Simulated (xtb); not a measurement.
## Run report: C2H6SSi, geometry relaxation (part 1 of 4)

- system: C2H6SSi, SMILES C[Si]SC
- method: GFN0-xTB (xtb 6.7.1)

The input holds or restrains some coordinates. The geometry comes from this level: PBE0-D4/def2-TZVP.

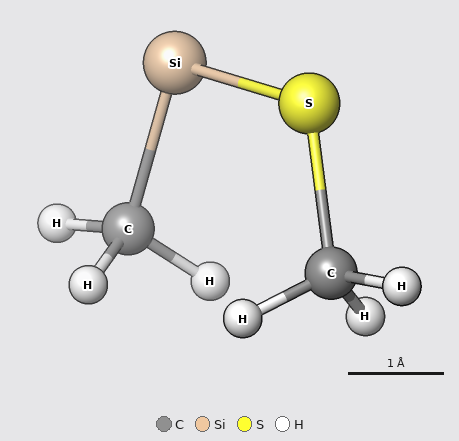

**Figure 1.** The starting structure (ball-and-stick view, seen at a tilt). Bond lengths as drawn: C–H 1.09 to 1.10 Å, C–S 1.81 Å, C–Si 1.90 Å and S–Si 2.12 Å.

Input (input.xyz)
```
10

C     -0.474500     1.498000     0.212000
Si    -1.532200     0.664600    -1.131800
S     -0.684600    -1.277500    -1.197000
C      0.678400    -1.448200    -0.013100
H     -0.563800     0.976000     1.171000
H      0.587400     1.503400    -0.056300
H     -0.795200     2.531900     0.356400
H      0.331700    -1.277900     1.005200
H      1.483700    -0.753100    -0.246400
H      1.052300    -2.468400    -0.097000
```

File input.inp
```
$constrain
   force constant=0.5
   dihedral: 3, 2, 1, 6, -0.7
$end
```

Launch command:
```bash
xtb input.xyz --gfn0 --input input.inp --opt vtight > input.out 2> xtb.err
```

Output
```
* xtb version 6.7.1
   ID    Z sym.   atoms
    1    6 C      1, 4
    2   14 Si     2
    3   16 S      3
    4    1 H      5-10
constraining angle 3 2 1 6 to   -0.7000000°, actual value:   59.3341459°

           -------------------------------------------------
          |                Calculation Setup                |
           -------------------------------------------------

          program call               : xtb input.xyz --gfn0 --input input.inp --opt vtight
          coordinate file            : input.xyz
          omp threads                :                     1

########################################################################
[WARNING] Please study the warnings concerning your input carefully
-1- prog_main_parseArguments: The use of '--gfn0' is discouraged, please use '--gfn 0' next time
########################################################################

           -------------------------------------------------
          |                 G F N 0 - x T B                 |
           -------------------------------------------------

      * Hamiltonian:
        H0-scaling (s, p, d)           2.000000    2.486800    2.270000
        zeta-weighting                 1.000000
      * Dispersion:
        s8                             2.850000
        a1                             0.800000
        a2                             4.600000
        s9                             0.000000
      * Repulsion:
        kExp                           1.500000
        rExp                           1.000000
      * Coulomb:
        alpha                          0.000000
        third order                    atomic
        anisotropic                    false
      * Polar bond correction:
        rad-shift                      0.053700
        strength                      -0.012900
        en-exp                         3.484700
        en-scale                       0.509700

          ...................................................
          :                      SETUP                      :
          :.................................................:
          :  # basis functions                  40          :
          :  # atomic orbitals                  38          :
          :  # shells                           22          :
          :  # electrons                        24          :
          :  electronic temp.          300.0000000     K    :
          :  accuracy                    1.0000000          :
          :  -> integral cutoff          0.2500000E+02      :
          :  -> integral neglect         0.1000000E-07      :
          ...................................................
  Checking positiv definite overlap ...  done.

         #    Occupation            Energy/Eh            Energy/eV
      -------------------------------------------------------------
         1        2.0000           -0.7472418             -20.3335
       ...           ...                  ...                  ...
         6        2.0000           -0.5287206             -14.3872
         7        2.0000           -0.5231778             -14.2364
         8        2.0000           -0.5189922             -14.1225
         9        2.0000           -0.4863795             -13.2351
        10        2.0000           -0.4254203             -11.5763
        11        2.0000           -0.4143608             -11.2753
        12        2.0000           -0.3616927              -9.8422 (HOMO)
        13                         -0.3026039              -8.2343 (LUMO)
        14                         -0.2440334              -6.6405
        15                         -0.2129452              -5.7945
        16                         -0.1809983              -4.9252
        17                         -0.1334482              -3.6313
       ...                                ...                  ...
        38                          0.6387542              17.3814
      -------------------------------------------------------------
                  HL-Gap            0.0590887 Eh            1.6079 eV
             Fermi-level            0.0000000 Eh            0.0000 eV

 EHT (total)                   0 d,  0 h,  0 min,  0.002 sec
 EHT setup                      ...        0 min,  0.000 sec (  2.189%)
 Coordination number            ...        0 min,  0.000 sec (  0.898%)
 EEQ model density              ...        0 min,  0.000 sec (  1.143%)
 D4 Dispersion                  ...        0 min,  0.000 sec (  3.892%)
 Integral evaluation            ...        0 min,  0.001 sec ( 32.569%)
 Cholesky factorization         ...        0 min,  0.000 sec (  1.246%)
 Zeroth order Hamiltonian       ...        0 min,  0.000 sec ( 10.360%)
 Gradient calculation           ...        0 min,  0.001 sec ( 45.224%)

         :::::::::::::::::::::::::::::::::::::::::::::::::::::
         ::                     SUMMARY                     ::
         :::::::::::::::::::::::::::::::::::::::::::::::::::::
         :: total energy             -12.318080530009 Eh    ::
         :: gradient norm              0.415589982115 Eh/a0 ::
         :: HOMO-LUMO gap              1.607886152201 eV    ::
         ::.................................................::
         :: H0 energy                -12.657891713678 Eh    ::
         :: repulsion energy           0.143989337413 Eh    ::
         :: electrostat energy        -0.051708898487 Eh    ::
         :: -> Gsolv                   0.000000000000 Eh    ::
         ::    -> Gsasa                0.000000000000 Eh    ::
         ::    -> Gshift               0.000000000000 Eh    ::
         :: dispersion energy         -0.002727357011 Eh    ::
         :: short-range corr.          0.000000000000 Eh    ::
         :: add. restraining           0.250258101753 Eh    ::
         :: total charge              -0.000000000000 e     ::
         :::::::::::::::::::::::::::::::::::::::::::::::::::::

      -----------------------------------------------------------
     |                   =====================                   |
     |                        A N C O P T                        |
     |                   =====================                   |
     |               Approximate Normal Coordinate               |
     |                Rational Function Optimizer                |
      -----------------------------------------------------------
      -----------------------------------------------------------
     |                   =====================                   |
     |                        A N C O P T                        |
     |                   =====================                   |
     |               Approximate Normal Coordinate               |
     |                Rational Function Optimizer                |
      -----------------------------------------------------------

          ...................................................
          :                      SETUP                      :
          :.................................................:
          :   optimization level         verytight          :
          :   max. optcycles                   200          :
          :   ANC micro-cycles                  20          :
          :   degrees of freedom                24          :
          :.................................................:
          :   RF solver                   davidson          :
          :   write xtbopt.log                true          :
          :   linear?                        false          :
          :   energy convergence         0.1000000E-06 Eh   :
          :   grad. convergence          0.2000000E-03 Eh/α :
          :   maxmium RF displ.          1.0000000          :
          :   Hlow (freq-cutoff)         0.1000000E-01      :
          :   Hmax (freq-cutoff)         5.0000000          :
          :   S6 in model hess.         20.0000000          :
          ...................................................

generating ANC from exact Hessian ...
Using Lindh-Hessian (1995)
 Shifting diagonal of input Hessian by    8.5931127650693634E-002
 Lowest  eigenvalues of input Hessian
    0.010000    0.067343    0.000000    0.000000    0.000000    0.000000
    0.000000    0.000000    0.088545    0.097221    0.101740    0.121518
    0.133246    0.148618    0.158698    0.177109    0.201657    0.204431
 Highest eigenvalues
    0.951112    1.030031    1.122071    1.174715    1.175720    1.395943

........................................................................
.............................. CYCLE    1 ..............................
........................................................................
     Diagonalization            ...        0 min,  0.000 sec
 * total energy  :   -12.3180805 Eh     change        0.0000000E+00 Eh
   gradient norm :     0.4155033 Eh/α   predicted     0.0000000E+00 (   0.00%)
   displ. norm   :     0.7754400 α      lambda       -0.2793626E+00
   maximum displ.:     0.4809608 α      in ANC's #1, #15, #10, ...

........................................................................
.............................. CYCLE    2 ..............................
........................................................................
     Diagonalization            ...        0 min,  0.000 sec
 * total energy  :   -12.5246079 Eh     change       -0.2065274E+00 Eh
   gradient norm :     0.1139835 Eh/α   predicted    -0.2236728E+00 (   8.30%)
   displ. norm   :     0.6600680 α      lambda       -0.5739034E-01
   maximum displ.:     0.6110666 α      in ANC's #1, #4, #6, ...

........................................................................
.............................. CYCLE    3 ..............................
........................................................................
     Diagonalization            ...        0 min,  0.000 sec
 * total energy  :   -12.5202265 Eh     change        0.4381375E-02 Eh
   gradient norm :     0.2121818 Eh/α   predicted    -0.4119735E-01 (*******%)
   displ. norm   :     0.3516860 α      lambda       -0.5106145E-01
   maximum displ.:     0.3110675 α      in ANC's #1, #5, #10, ...

........................................................................
.............................. CYCLE    4 ..............................
........................................................................
     Diagonalization            ...        0 min,  0.000 sec
 * total energy  :   -12.5474022 Eh     change       -0.2717570E-01 Eh
   gradient norm :     0.0396123 Eh/α   predicted    -0.2868845E-01 (   5.57%)
   displ. norm   :     0.2353168 α      lambda       -0.5719288E-02
   maximum displ.:     0.1541296 α      in ANC's #5, #7, #4, ...

........................................................................
.............................. CYCLE    5 ..............................
........................................................................
     Diagonalization            ...        0 min,  0.000 sec
 * total energy  :   -12.5520827 Eh     change       -0.4680458E-02 Eh
   gradient norm :     0.0229252 Eh/α   predicted    -0.3017992E-02 ( -35.52%)
   displ. norm   :     0.4662988 α      lambda       -0.7775662E-02
   maximum displ.:     0.3518091 α      in ANC's #5, #7, #4, ...

........................................................................
.............................. CYCLE    6 ..............................
........................................................................
     Diagonalization            ...        0 min,  0.000 sec
 * total energy  :   -12.5570551 Eh     change       -0.4972406E-02 Eh
   gradient norm :     0.0378113 Eh/α   predicted    -0.4733194E-02 (  -4.81%)
   displ. norm   :     0.2608427 α      lambda       -0.2842709E-02
   maximum displ.:     0.2203553 α      in ANC's #5, #4, #7, ...

........................................................................
.............................. CYCLE    7 ..............................
........................................................................
     Diagonalization            ...        0 min,  0.000 sec
 * total energy  :   -12.5593643 Eh     change       -0.2309216E-02 Eh
   gradient norm :     0.0363568 Eh/α   predicted    -0.1518067E-02 ( -34.26%)
   displ. norm   :     0.3936690 α      lambda       -0.5019458E-02
   maximum displ.:     0.3378724 α      in ANC's #5, #4, #9, ...

........................................................................
.............................. CYCLE    8 ..............................
........................................................................
     Diagonalization            ...        0 min,  0.000 sec
 * total energy  :   -12.5627692 Eh     change       -0.3404897E-02 Eh
   gradient norm :     0.0240309 Eh/α   predicted    -0.2898670E-02 ( -14.87%)
   displ. norm   :     0.2299526 α      lambda       -0.2011395E-02
   maximum displ.:     0.1846015 α      in ANC's #5, #4, #10, ...
```

The xtb run behind this (10 atoms in its input) took 0.11 s (wall time) on one thread of Intel Xeon 6975P-C (Granite Rapids). The host was shared with other jobs.
